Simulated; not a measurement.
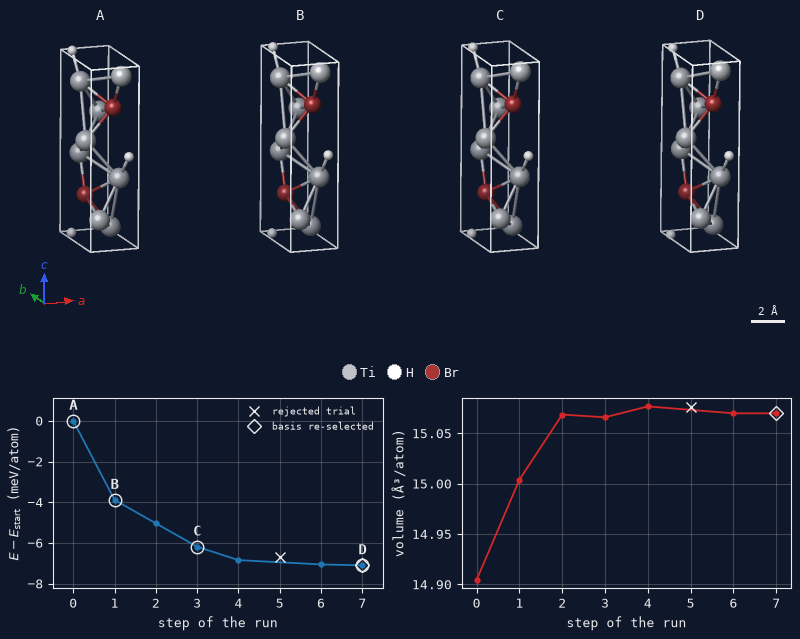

Frames of a relaxation of a crystal of Ti4HBr (a generated structure, set up in P1) (coarse preliminary run), marked on the history of the run. A ball-and-stick model of the cell of the calculation, seen slightly off an axis.

Theory: DFT PBE, scalar-relativistic, plane waves, PAW. Settings: plane-wave cutoff 420 eV; k-point mesh 6 × 4 × 2; occupations gaussian; smearing width 0.1 eV; no spin polarisation; cell and atoms relaxed; force threshold 0.04 eV/Å; at most 70 steps.

> What happens along the run?

The largest move relative to the cell is that of a Ti atom, 0.21 Å roughly along [3 1 0]. Largest moves by element: Ti 0.21 Å, H 0.15 Å, Br 0.15 Å. The drawn cell changes as follows: a 3.108 → 3.092 Å (−0.5 %), b 4.989 → 4.950 Å (−0.8 %), c 11.539 → 11.818 Å (+2.4 %), α 90.7° → 90.3°, β 91.3° → 90.4°, γ 90.9° → 90.4°; the volume changes by +1.1 %. Among the contacts that change: Ti–Ti 2.979 → 3.235 Å, H–Ti 2.089 → 2.337 Å, H–Ti 2.213 → 2.447 Å, Ti–Ti 3.943 → 3.725 Å. Bond angles that change, for instance: Ti–H–Ti 97.7° → 104.4°, Ti–H–Ti 84.5° → 91.2°, Ti–H–Ti 87.0° → 80.4°. The space group stays P1 (No. 1). Over 5 accepted moves (7 points after the start) the energy falls by 7.1 meV per atom. Largest force component: 0.22 eV/Å at the start, 0.028 eV/Å at the end. The pressure goes from 0.89 to −0.02 GPa. The line search rejected the trial step at point 5 of the run. The SCF was repeated once at an unchanged geometry on a basis and grid sized afresh for the cell, which shifted the energy by less than 0.05 meV per atom at most. From step 0 to 1: an H atom moves most (0.08 Å), volume +0.7 %, energy −3.9 meV per atom. From step 1 to 3: an H atom moves most (0.10 Å), volume +0.4 %, energy −2.3 meV per atom. From step 3 to 7: an H atom moves most (0.09 Å), energy −0.9 meV per atom.

| step | E − E(0), meV/atom | largest force component, eV/Å | pressure, GPa | volume, Å³/atom | note |
| --- | --- | --- | --- | --- | --- |
| 0 | 0.00 | 0.2216 | 0.89 | 14.905 |  |
| 1 | -3.89 | 0.1181 | 0.08 | 15.004 |  |
| 2 | -5.04 | 0.0745 | -0.27 | 15.069 |  |
| 3 | -6.19 | 0.0950 | -0.08 | 15.066 |  |
| 4 | -6.84 | 0.0569 | -0.04 | 15.077 |  |
| 5 | -6.68 | 0.0731 | -0.07 | 15.076 | rejected |
| 6 | -7.06 | 0.0276 | -0.02 | 15.070 |  |
| 7 | -7.10 | 0.0276 | -0.02 | 15.070 | same geometry, new basis |

Cost: the PBE cell relaxation behind this (12 atoms in its input) needed 2.1 min of wall time on one thread of Intel Xeon 6975P-C (Granite Rapids), with a peak memory of 0.61 GiB. Launch command: `dft run input.yaml --threads 1 --pin off --max-ram 2560MiB --backend cpu --events-out ev --progress --plain --runs-dir out`. The host was shared, and the program was a development build.
